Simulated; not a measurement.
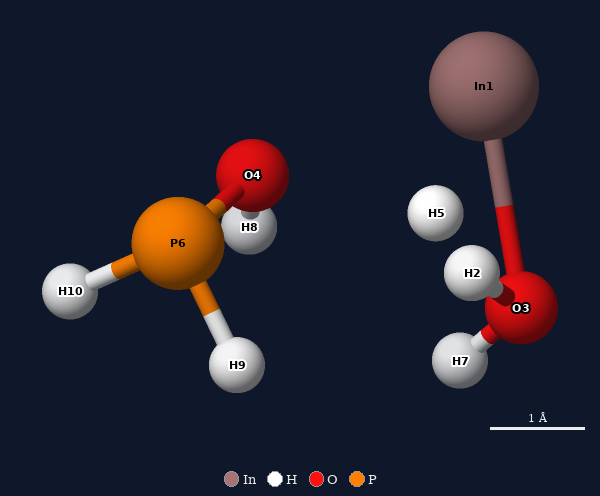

*The input geometry (ball-and-stick view, seen at a tilt; atoms are numbered from 1 in the order of the input). Sticks mark near contacts.*

Bond lengths as drawn: H–O 0.98 to 1.27 Å, H–P 1.45 to 1.46 Å, In–O 2.40 Å and O–P 1.73 Å.

# InPH6O2: molecular dynamics (part 1 of 3)

InPH6O2, computed with RKS BLYP-D4/def2-SVP.

It belongs to a series of runs on one base structure; here: dynamics from the highest image of the converged band. Figures and captions count atoms from 1; the log counts them from 0 in places.

## The program's output
```
Engine: dft, x86_64-unknown-linux-gnu
Functional definition: BLYP
  parameter beta = 0.0042
  parameter a = 0.04918
  parameter b = 0.132
  parameter c = 0.2533
  parameter d = 0.349
  exchange = b88_x(beta = beta)
  correlation = lyp_c(a = a, b = b, c = c, d = d)
1157 factors; their error is unknown
mean field evaluation 1: about -18633.7735 eV, gradient 7.8e1 eV
mean field evaluation 2: about -18462.9324 eV, gradient 2.2e2 eV
mean field evaluation 4: about -18643.2118 eV, gradient 3.4e1 eV
mean field evaluation 8: about -18645.3276 eV, gradient 1.9e-1 eV
mean field evaluation 16: about -18645.3071 eV, gradient 3.6e-4 eV
mean field -18645.30709315 eV, -685.2023974301 hartree, gradient 3.2e-5 eV, S^2 0.000000; 0 other end points of the search recorded, 0 dependent functions left out
the calculation of the forces begins
reference -18645.30743176 eV, -685.2024098740 hartree; 29, 29 occupied and 73, 73 virtual orbitals, 1157 factors
md step     0: t =     0.00 fs  T =   300.0 K  F+E_penalty+E_count = -18645.88919027 eV  E_kin = 0.310224 eV  conserved = -18645.57896628 eV  (29 SCF iters)
these checks for a lower state are left out or cut short: starts, cluster_reference, orbital_swaps, neighbouring_geometries, increment
1157 factors; their error is unknown
mean field -18645.29819412 eV, -685.2020703968 hartree, gradient 1.2e-5 eV, S^2 0.000000; 0 other end points of the search recorded, 0 dependent functions left out
the calculation of the forces begins
reference -18645.29853270 eV, -685.2020828393 hartree; 29, 29 occupied and 73, 73 virtual orbitals, 1157 factors
md step     1: t =     0.50 fs  T =   292.0 K  F+E_penalty+E_count = -18645.88077955 eV  E_kin = 0.301944 eV  conserved = -18645.57883532 eV  (32 SCF iters, 3 dispersion substeps)
[... from here on the SCF iterations and repeated set-up lines of each step are left out, up to the last step ...]
md step     2: t =     1.00 fs  T =   271.0 K  F+E_penalty+E_count = -18645.85849005 eV  E_kin = 0.280226 eV  conserved = -18645.57826428 eV  (32 SCF iters, 3 dispersion substeps)
md step     3: t =     1.50 fs  T =   245.6 K  F+E_penalty+E_count = -18645.83142776 eV  E_kin = 0.253922 eV  conserved = -18645.57750558 eV  (32 SCF iters, 3 dispersion substeps)
md step     4: t =     2.00 fs  T =   226.6 K  F+E_penalty+E_count = -18645.81130446 eV  E_kin = 0.234300 eV  conserved = -18645.57700482 eV  (32 SCF iters, 3 dispersion substeps)
md step     5: t =     2.50 fs  T =   221.1 K  F+E_penalty+E_count = -18645.80575450 eV  E_kin = 0.228677 eV  conserved = -18645.57707750 eV  (32 SCF iters, 3 dispersion substeps)
md step     6: t =     3.00 fs  T =   228.3 K  F+E_penalty+E_count = -18645.81370335 eV  E_kin = 0.236069 eV  conserved = -18645.57763477 eV  (32 SCF iters, 3 dispersion substeps)
md step     7: t =     3.50 fs  T =   240.2 K  F+E_penalty+E_count = -18645.82665442 eV  E_kin = 0.248381 eV  conserved = -18645.57827387 eV  (32 SCF iters, 3 dispersion substeps)
md step     8: t =     4.00 fs  T =   247.6 K  F+E_penalty+E_count = -18645.83463497 eV  E_kin = 0.256014 eV  conserved = -18645.57862047 eV  (32 SCF iters, 3 dispersion substeps)
md step     9: t =     4.50 fs  T =   245.0 K  F+E_penalty+E_count = -18645.83192109 eV  E_kin = 0.253366 eV  conserved = -18645.57855556 eV  (32 SCF iters, 3 dispersion substeps)
md step    10: t =     5.00 fs  T =   233.0 K  F+E_penalty+E_count = -18645.81909515 eV  E_kin = 0.240905 eV  conserved = -18645.57818967 eV  (32 SCF iters, 3 dispersion substeps)
md step    11: t =     5.50 fs  T =   216.5 K  F+E_penalty+E_count = -18645.80157397 eV  E_kin = 0.223853 eV  conserved = -18645.57772124 eV  (31 SCF iters, 3 dispersion substeps)
md step    12: t =     6.00 fs  T =   202.4 K  F+E_penalty+E_count = -18645.78661398 eV  E_kin = 0.209289 eV  conserved = -18645.57732536 eV  (31 SCF iters, 3 dispersion substeps)
md step    13: t =     6.50 fs  T =   196.7 K  F+E_penalty+E_count = -18645.78051213 eV  E_kin = 0.203397 eV  conserved = -18645.57711488 eV  (31 SCF iters, 3 dispersion substeps)
md step    14: t =     7.00 fs  T =   202.7 K  F+E_penalty+E_count = -18645.78672093 eV  E_kin = 0.209581 eV  conserved = -18645.57714017 eV  (31 SCF iters, 3 dispersion substeps)
md step    15: t =     7.50 fs  T =   220.1 K  F+E_penalty+E_count = -18645.80495433 eV  E_kin = 0.227556 eV  conserved = -18645.57739807 eV  (31 SCF iters, 3 dispersion substeps)
md step    16: t =     8.00 fs  T =   245.0 K  F+E_penalty+E_count = -18645.83120414 eV  E_kin = 0.253374 eV  conserved = -18645.57783007 eV  (32 SCF iters, 3 dispersion substeps)
md step    17: t =     8.50 fs  T =   271.2 K  F+E_penalty+E_count = -18645.85871485 eV  E_kin = 0.280404 eV  conserved = -18645.57831075 eV  (32 SCF iters, 3 dispersion substeps)
md step    18: t =     9.00 fs  T =   291.5 K  F+E_penalty+E_count = -18645.88005949 eV  E_kin = 0.301407 eV  conserved = -18645.57865201 eV  (30 SCF iters, 3 dispersion substeps)
md step    19: t =     9.50 fs  T =   301.3 K  F+E_penalty+E_count = -18645.89018049 eV  E_kin = 0.311527 eV  conserved = -18645.57865320 eV  (31 SCF iters, 3 dispersion substeps)
md step    20: t =    10.00 fs  T =   301.0 K  F+E_penalty+E_count = -18645.88946469 eV  E_kin = 0.311242 eV  conserved = -18645.57822304 eV  (31 SCF iters, 3 dispersion substeps)
md step    21: t =    10.50 fs  T =   297.3 K  F+E_penalty+E_count = -18645.88492638 eV  E_kin = 0.307409 eV  conserved = -18645.57751739 eV  (32 SCF iters, 3 dispersion substeps)
md step    22: t =    11.00 fs  T =   300.4 K  F+E_penalty+E_count = -18645.88756134 eV  E_kin = 0.310621 eV  conserved = -18645.57694045 eV  (31 SCF iters, 3 dispersion substeps)
md step    23: t =    11.50 fs  T =   318.4 K  F+E_penalty+E_count = -18645.90613842 eV  E_kin = 0.329246 eV  conserved = -18645.57689259 eV  (31 SCF iters, 3 dispersion substeps)
md step    24: t =    12.00 fs  T =   351.8 K  F+E_penalty+E_count = -18645.94126648 eV  E_kin = 0.363830 eV  conserved = -18645.57743609 eV  (31 SCF iters, 3 dispersion substeps)
md step    25: t =    12.50 fs  T =   393.0 K  F+E_penalty+E_count = -18645.98458517 eV  E_kin = 0.406350 eV  conserved = -18645.57823484 eV  (30 SCF iters, 3 dispersion substeps)
md step    26: t =    13.00 fs  T =   430.5 K  F+E_penalty+E_count = -18646.02399836 eV  E_kin = 0.445158 eV  conserved = -18645.57884077 eV  (30 SCF iters, 3 dispersion substeps)
md step    27: t =    13.50 fs  T =   456.1 K  F+E_penalty+E_count = -18646.05067493 eV  E_kin = 0.471665 eV  conserved = -18645.57900994 eV  (30 SCF iters, 3 dispersion substeps)
md step    28: t =    14.00 fs  T =   467.9 K  F+E_penalty+E_count = -18646.06265033 eV  E_kin = 0.483871 eV  conserved = -18645.57877886 eV  (30 SCF iters, 3 dispersion substeps)
md step    29: t =    14.50 fs  T =   469.5 K  F+E_penalty+E_count = -18646.06386913 eV  E_kin = 0.485533 eV  conserved = -18645.57833660 eV  (30 SCF iters, 3 dispersion substeps)
md step    30: t =    15.00 fs  T =   467.4 K  F+E_penalty+E_count = -18646.06116760 eV  E_kin = 0.483286 eV  conserved = -18645.57788166 eV  (30 SCF iters, 3 dispersion substeps)
md step    31: t =    15.50 fs  T =   467.9 K  F+E_penalty+E_count = -18646.06140166 eV  E_kin = 0.483848 eV  conserved = -18645.57755357 eV  (30 SCF iters, 3 dispersion substeps)
md step    32: t =    16.00 fs  T =   475.8 K  F+E_penalty+E_count = -18646.06941824 eV  E_kin = 0.491993 eV  conserved = -18645.57742540 eV  (30 SCF iters, 3 dispersion substeps)
md step    33: t =    16.50 fs  T =   492.6 K  F+E_penalty+E_count = -18646.08693068 eV  E_kin = 0.509414 eV  conserved = -18645.57751662 eV  (30 SCF iters, 3 dispersion substeps)
md step    34: t =    17.00 fs  T =   516.8 K  F+E_penalty+E_count = -18646.11221964 eV  E_kin = 0.534417 eV  conserved = -18645.57780237 eV  (31 SCF iters, 3 dispersion substeps)
md step    35: t =    17.50 fs  T =   543.9 K  F+E_penalty+E_count = -18646.14062120 eV  E_kin = 0.562414 eV  conserved = -18645.57820748 eV  (31 SCF iters, 3 dispersion substeps)
md step    36: t =    18.00 fs  T =   567.9 K  F+E_penalty+E_count = -18646.16582993 eV  E_kin = 0.587230 eV  conserved = -18645.57860040 eV  (28 SCF iters, 3 dispersion substeps)
md step    37: t =    18.50 fs  T =   583.3 K  F+E_penalty+E_count = -18646.18199187 eV  E_kin = 0.603187 eV  conserved = -18645.57880535 eV  (29 SCF iters, 3 dispersion substeps)
md step    38: t =    19.00 fs  T =   587.6 K  F+E_penalty+E_count = -18646.18630111 eV  E_kin = 0.607636 eV  conserved = -18645.57866475 eV  (29 SCF iters, 3 dispersion substeps)
md step    39: t =    19.50 fs  T =   583.2 K  F+E_penalty+E_count = -18646.18120797 eV  E_kin = 0.603045 eV  conserved = -18645.57816266 eV  (30 SCF iters, 3 dispersion substeps)
md step    40: t =    20.00 fs  T =   577.3 K  F+E_penalty+E_count = -18646.17450107 eV  E_kin = 0.596975 eV  conserved = -18645.57752570 eV  (31 SCF iters, 3 dispersion substeps)
md step    41: t =    20.50 fs  T =   579.0 K  F+E_penalty+E_count = -18646.17585406 eV  E_kin = 0.598721 eV  conserved = -18645.57713346 eV  (31 SCF iters, 3 dispersion substeps)
md step    42: t =    21.00 fs  T =   593.7 K  F+E_penalty+E_count = -18646.19117857 eV  E_kin = 0.613939 eV  conserved = -18645.57723974 eV  (31 SCF iters, 3 dispersion substeps)
md step    43: t =    21.50 fs  T =   619.9 K  F+E_penalty+E_count = -18646.21883818 eV  E_kin = 0.641070 eV  conserved = -18645.57776823 eV  (31 SCF iters, 3 dispersion substeps)
md step    44: t =    22.00 fs  T =   650.1 K  F+E_penalty+E_count = -18646.25069236 eV  E_kin = 0.672294 eV  conserved = -18645.57839826 eV  (31 SCF iters, 3 dispersion substeps)
md step    45: t =    22.50 fs  T =   675.1 K  F+E_penalty+E_count = -18646.27687396 eV  E_kin = 0.698069 eV  conserved = -18645.57880472 eV  (31 SCF iters, 3 dispersion substeps)
md step    46: t =    23.00 fs  T =   688.5 K  F+E_penalty+E_count = -18646.29081297 eV  E_kin = 0.711988 eV  conserved = -18645.57882523 eV  (31 SCF iters, 3 dispersion substeps)
md step    47: t =    23.50 fs  T =   689.9 K  F+E_penalty+E_count = -18646.29189077 eV  E_kin = 0.713400 eV  conserved = -18645.57849087 eV  (31 SCF iters, 3 dispersion substeps)
md step    48: t =    24.00 fs  T =   683.8 K  F+E_penalty+E_count = -18646.28511808 eV  E_kin = 0.707154 eV  conserved = -18645.57796456 eV  (31 SCF iters, 3 dispersion substeps)
md step    49: t =    24.50 fs  T =   678.1 K  F+E_penalty+E_count = -18646.27864724 eV  E_kin = 0.701195 eV  conserved = -18645.57745244 eV  (31 SCF iters, 3 dispersion substeps)
md step    50: t =    25.00 fs  T =   680.2 K  F+E_penalty+E_count = -18646.28047111 eV  E_kin = 0.703345 eV  conserved = -18645.57712653 eV  (31 SCF iters, 3 dispersion substeps)
md step    51: t =    25.50 fs  T =   694.8 K  F+E_penalty+E_count = -18646.29560274 eV  E_kin = 0.718519 eV  conserved = -18645.57708422 eV  (31 SCF iters, 3 dispersion substeps)
md step    52: t =    26.00 fs  T =   722.6 K  F+E_penalty+E_count = -18646.32454615 eV  E_kin = 0.747205 eV  conserved = -18645.57734146 eV  (31 SCF iters, 3 dispersion substeps)
md step    53: t =    26.50 fs  T =   759.5 K  F+E_penalty+E_count = -18646.36317646 eV  E_kin = 0.785333 eV  conserved = -18645.57784302 eV  (31 SCF iters, 3 dispersion substeps)
md step    54: t =    27.00 fs  T =   798.1 K  F+E_penalty+E_count = -18646.40372945 eV  E_kin = 0.825272 eV  conserved = -18645.57845724 eV  (31 SCF iters, 3 dispersion substeps)
md step    55: t =    27.50 fs  T =   829.6 K  F+E_penalty+E_count = -18646.43687271 eV  E_kin = 0.857910 eV  conserved = -18645.57896303 eV  (31 SCF iters, 3 dispersion substeps)
md step    56: t =    28.00 fs  T =   847.1 K  F+E_penalty+E_count = -18646.45508928 eV  E_kin = 0.875997 eV  conserved = -18645.57909276 eV  (31 SCF iters, 3 dispersion substeps)
md step    57: t =    28.50 fs  T =   849.1 K  F+E_penalty+E_count = -18646.45672901 eV  E_kin = 0.878045 eV  conserved = -18645.57868416 eV  (30 SCF iters, 3 dispersion substeps)
md step    58: t =    29.00 fs  T =   841.8 K  F+E_penalty+E_count = -18646.44832404 eV  E_kin = 0.870447 eV  conserved = -18645.57787716 eV  (31 SCF iters, 3 dispersion substeps)
md step    59: t =    29.50 fs  T =   836.6 K  F+E_penalty+E_count = -18646.44224248 eV  E_kin = 0.865090 eV  conserved = -18645.57715277 eV  (31 SCF iters, 3 dispersion substeps)
md step    60: t =    30.00 fs  T =   843.6 K  F+E_penalty+E_count = -18646.44940823 eV  E_kin = 0.872379 eV  conserved = -18645.57702951 eV  (31 SCF iters, 3 dispersion substeps)
md step    61: t =    30.50 fs  T =   864.6 K  F+E_penalty+E_count = -18646.47166026 eV  E_kin = 0.894041 eV  conserved = -18645.57761906 eV  (31 SCF iters, 3 dispersion substeps)
md step    62: t =    31.00 fs  T =   891.2 K  F+E_penalty+E_count = -18646.50013063 eV  E_kin = 0.921619 eV  conserved = -18645.57851169 eV  (31 SCF iters, 3 dispersion substeps)
md step    63: t =    31.50 fs  T =   911.1 K  F+E_penalty+E_count = -18646.52124542 eV  E_kin = 0.942107 eV  conserved = -18645.57913862 eV  (30 SCF iters, 3 dispersion substeps)
md step    64: t =    32.00 fs  T =   914.9 K  F+E_penalty+E_count = -18646.52523947 eV  E_kin = 0.946044 eV  conserved = -18645.57919512 eV  (30 SCF iters, 3 dispersion substeps)
md step    65: t =    32.50 fs  T =   901.5 K  F+E_penalty+E_count = -18646.51095882 eV  E_kin = 0.932207 eV  conserved = -18645.57875146 eV  (31 SCF iters, 3 dispersion substeps)
md step    66: t =    33.00 fs  T =   877.1 K  F+E_penalty+E_count = -18646.48505571 eV  E_kin = 0.906971 eV  conserved = -18645.57808472 eV  (31 SCF iters, 3 dispersion substeps)
md step    67: t =    33.50 fs  T =   851.3 K  F+E_penalty+E_count = -18646.45781014 eV  E_kin = 0.880331 eV  conserved = -18645.57747937 eV  (31 SCF iters, 3 dispersion substeps)
md step    68: t =    34.00 fs  T =   833.1 K  F+E_penalty+E_count = -18646.43866548 eV  E_kin = 0.861542 eV  conserved = -18645.57712354 eV  (31 SCF iters, 3 dispersion substeps)
md step    69: t =    34.50 fs  T =   827.9 K  F+E_penalty+E_count = -18646.43323703 eV  E_kin = 0.856136 eV  conserved = -18645.57710112 eV  (31 SCF iters, 3 dispersion substeps)
md step    70: t =    35.00 fs  T =   836.1 K  F+E_penalty+E_count = -18646.44196008 eV  E_kin = 0.864548 eV  conserved = -18645.57741227 eV  (31 SCF iters, 3 dispersion substeps)
md step    71: t =    35.50 fs  T =   853.0 K  F+E_penalty+E_count = -18646.46002442 eV  E_kin = 0.882054 eV  conserved = -18645.57797017 eV  (31 SCF iters, 3 dispersion substeps)
md step    72: t =    36.00 fs  T =   870.5 K  F+E_penalty+E_count = -18646.47871580 eV  E_kin = 0.900130 eV  conserved = -18645.57858575 eV  (31 SCF iters, 3 dispersion substeps)
md step    73: t =    36.50 fs  T =   879.5 K  F+E_penalty+E_count = -18646.48846378 eV  E_kin = 0.909472 eV  conserved = -18645.57899217 eV  (31 SCF iters, 3 dispersion substeps)
md step    74: t =    37.00 fs  T =   874.3 K  F+E_penalty+E_count = -18646.48307938 eV  E_kin = 0.904133 eV  conserved = -18645.57894643 eV  (31 SCF iters, 3 dispersion substeps)
md step    75: t =    37.50 fs  T =   855.9 K  F+E_penalty+E_count = -18646.46341624 eV  E_kin = 0.885018 eV  conserved = -18645.57839839 eV  (31 SCF iters, 3 dispersion substeps)
md step    76: t =    38.00 fs  T =   832.0 K  F+E_penalty+E_count = -18646.43794094 eV  E_kin = 0.860340 eV  conserved = -18645.57760071 eV  (31 SCF iters, 3 dispersion substeps)
md step    77: t =    38.50 fs  T =   814.0 K  F+E_penalty+E_count = -18646.41873306 eV  E_kin = 0.841716 eV  conserved = -18645.57701705 eV  (30 SCF iters, 3 dispersion substeps)
md step    78: t =    39.00 fs  T =   809.9 K  F+E_penalty+E_count = -18646.41451924 eV  E_kin = 0.837507 eV  conserved = -18645.57701174 eV  (30 SCF iters, 3 dispersion substeps)
md step    79: t =    39.50 fs  T =   819.8 K  F+E_penalty+E_count = -18646.42534014 eV  E_kin = 0.847774 eV  conserved = -18645.57756597 eV  (30 SCF iters, 3 dispersion substeps)
md step    80: t =    40.00 fs  T =   836.1 K  F+E_penalty+E_count = -18646.44289623 eV  E_kin = 0.864599 eV  conserved = -18645.57829750 eV  (30 SCF iters, 3 dispersion substeps)
md step    81: t =    40.50 fs  T =   848.5 K  F+E_penalty+E_count = -18646.45619488 eV  E_kin = 0.877419 eV  conserved = -18645.57877583 eV  (30 SCF iters, 3 dispersion substeps)
md step    82: t =    41.00 fs  T =   850.2 K  F+E_penalty+E_count = -18646.45797379 eV  E_kin = 0.879164 eV  conserved = -18645.57880966 eV  (30 SCF iters, 3 dispersion substeps)
md step    83: t =    41.50 fs  T =   840.5 K  F+E_penalty+E_count = -18646.44766585 eV  E_kin = 0.869180 eV  conserved = -18645.57848572 eV  (30 SCF iters, 3 dispersion substeps)
md step    84: t =    42.00 fs  T =   824.1 K  F+E_penalty+E_count = -18646.43023673 eV  E_kin = 0.852211 eV  conserved = -18645.57802594 eV  (30 SCF iters, 3 dispersion substeps)
md step    85: t =    42.50 fs  T =   807.7 K  F+E_penalty+E_count = -18646.41291740 eV  E_kin = 0.835273 eV  conserved = -18645.57764404 eV  (30 SCF iters, 3 dispersion substeps)
md step    86: t =    43.00 fs  T =   797.3 K  F+E_penalty+E_count = -18646.40191860 eV  E_kin = 0.824447 eV  conserved = -18645.57747142 eV  (30 SCF iters, 3 dispersion substeps)
md step    87: t =    43.50 fs  T =   795.6 K  F+E_penalty+E_count = -18646.40025632 eV  E_kin = 0.822723 eV  conserved = -18645.57753314 eV  (31 SCF iters, 3 dispersion substeps)
md step    88: t =    44.00 fs  T =   802.1 K  F+E_penalty+E_count = -18646.40721052 eV  E_kin = 0.829453 eV  conserved = -18645.57775773 eV  (30 SCF iters, 3 dispersion substeps)
md step    89: t =    44.50 fs  T =   813.6 K  F+E_penalty+E_count = -18646.41938460 eV  E_kin = 0.841359 eV  conserved = -18645.57802577 eV  (29 SCF iters, 3 dispersion substeps)
md step    90: t =    45.00 fs  T =   826.2 K  F+E_penalty+E_count = -18646.43255810 eV  E_kin = 0.854312 eV  conserved = -18645.57824659 eV  (29 SCF iters, 3 dispersion substeps)
md step    91: t =    45.50 fs  T =   836.2 K  F+E_penalty+E_count = -18646.44309639 eV  E_kin = 0.864687 eV  conserved = -18645.57840956 eV  (29 SCF iters, 3 dispersion substeps)
md step    92: t =    46.00 fs  T =   841.0 K  F+E_penalty+E_count = -18646.44821530 eV  E_kin = 0.869685 eV  conserved = -18645.57853037 eV  (29 SCF iters, 3 dispersion substeps)
md step    93: t =    46.50 fs  T =   838.7 K  F+E_penalty+E_count = -18646.44587048 eV  E_kin = 0.867323 eV  conserved = -18645.57854712 eV  (29 SCF iters, 3 dispersion substeps)
md step    94: t =    47.00 fs  T =   829.1 K  F+E_penalty+E_count = -18646.43569551 eV  E_kin = 0.857353 eV  conserved = -18645.57834205 eV  (29 SCF iters, 3 dispersion substeps)
md step    95: t =    47.50 fs  T =   814.9 K  F+E_penalty+E_count = -18646.42059750 eV  E_kin = 0.842663 eV  conserved = -18645.57793427 eV  (29 SCF iters, 3 dispersion substeps)
md step    96: t =    48.00 fs  T =   801.5 K  F+E_penalty+E_count = -18646.40638581 eV  E_kin = 0.828818 eV  conserved = -18645.57756821 eV  (29 SCF iters, 3 dispersion substeps)
md step    97: t =    48.50 fs  T =   793.7 K  F+E_penalty+E_count = -18646.39829928 eV  E_kin = 0.820795 eV  conserved = -18645.57750393 eV  (29 SCF iters, 3 dispersion substeps)
md step    98: t =    49.00 fs  T =   792.6 K  F+E_penalty+E_count = -18646.39731628 eV  E_kin = 0.819562 eV  conserved = -18645.57775420 eV  (30 SCF iters, 3 dispersion substeps)
md step    99: t =    49.50 fs  T =   794.7 K  F+E_penalty+E_count = -18646.39985678 eV  E_kin = 0.821752 eV  conserved = -18645.57810498 eV  (31 SCF iters, 3 dispersion substeps)
md step   100: t =    50.00 fs  T =   795.3 K  F+E_penalty+E_count = -18646.40077494 eV  E_kin = 0.822434 eV  conserved = -18645.57834075 eV  (32 SCF iters, 3 dispersion substeps)
md step   101: t =    50.50 fs  T =   791.2 K  F+E_penalty+E_count = -18646.39657893 eV  E_kin = 0.818188 eV  conserved = -18645.57839119 eV  (31 SCF iters, 3 dispersion substeps)
md step   102: t =    51.00 fs  T =   781.7 K  F+E_penalty+E_count = -18646.38661929 eV  E_kin = 0.808318 eV  conserved = -18645.57830157 eV  (30 SCF iters, 3 dispersion substeps)
md step   103: t =    51.50 fs  T =   768.2 K  F+E_penalty+E_count = -18646.37247980 eV  E_kin = 0.794349 eV  conserved = -18645.57813108 eV  (31 SCF iters, 3 dispersion substeps)
md step   104: t =    52.00 fs  T =   753.5 K  F+E_penalty+E_count = -18646.35707436 eV  E_kin = 0.779177 eV  conserved = -18645.57789723 eV  (31 SCF iters, 3 dispersion substeps)
md step   105: t =    52.50 fs  T =   741.5 K  F+E_penalty+E_count = -18646.34432905 eV  E_kin = 0.766725 eV  conserved = -18645.57760444 eV  (31 SCF iters, 3 dispersion substeps)
md step   106: t =    53.00 fs  T =   736.6 K  F+E_penalty+E_count = -18646.33898349 eV  E_kin = 0.761660 eV  conserved = -18645.57732350 eV  (31 SCF iters, 3 dispersion substeps)
md step   107: t =    53.50 fs  T =   742.8 K  F+E_penalty+E_count = -18646.34536168 eV  E_kin = 0.768137 eV  conserved = -18645.57722436 eV  (31 SCF iters, 3 dispersion substeps)
md step   108: t =    54.00 fs  T =   761.4 K  F+E_penalty+E_count = -18646.36478329 eV  E_kin = 0.787319 eV  conserved = -18645.57746464 eV  (30 SCF iters, 3 dispersion substeps)
```

The BLYP-D4/def2-SVP dynamics run behind this (10 atoms in its input) took 3.1 min of wall time on 2 threads of Intel Xeon 6975P-C (Granite Rapids), with a peak memory of 0.16 GiB. Command: `dft run input.yaml --threads 2 --pin off --max-ram 3072MiB --backend cpu --events-out ev --progress --plain --runs-dir out`. The host was shared, and the program was a development build.
